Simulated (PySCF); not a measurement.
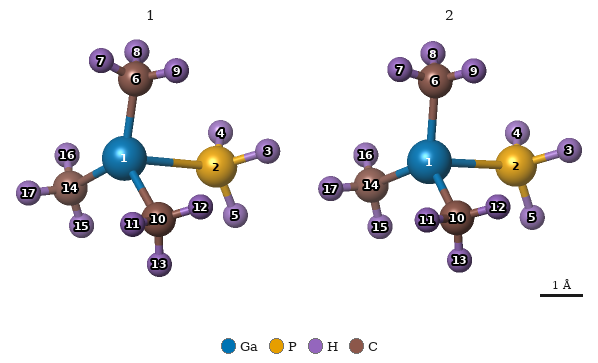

Two geometries of C3H12GaP, drawn at one scale. One is the start of a relaxation, the other its converged end. The picture is a ball-and-stick view, seen at a tilt.

Theory: PBE0-D3(BJ)/def2-SVP geometry optimisation, gas phase in PySCF. 

> Which of the two is the end point?

Structure 2 is the relaxed one. The start comes from GFN2-xTB. Its atoms were then displaced at random by about 0.03 Å. The energy falls by 0.465 eV in 7 geometry steps. The atom that moves furthest after the best rigid fit is H7 (0.21 Å). By element the largest moves are H 0.21 Å, Ga 0.17 Å, C 0.10 Å, P 0.03 Å. Among the contacts that change: Ga1–C10 2.134 → 1.991 Å, Ga1–P2 2.767 → 2.629 Å, P2–H3 1.358 → 1.421 Å, C14–H15 1.053 → 1.102 Å. Among the angles between lasting bonds that change: C6–Ga1–C14 126.0° → 118.5°, Ga1–C14–H16 105.1° → 112.6°, P2–Ga1–C10 91.2° → 96.9°.

Cost: the PBE0-D3(BJ)/def2-SVP geometry optimisation behind this (17 atoms in its input) needed 73 s on one thread of Intel Xeon Platinum 8488C, with a peak memory of 0.6 GiB. The host was shared, so the time is rough.
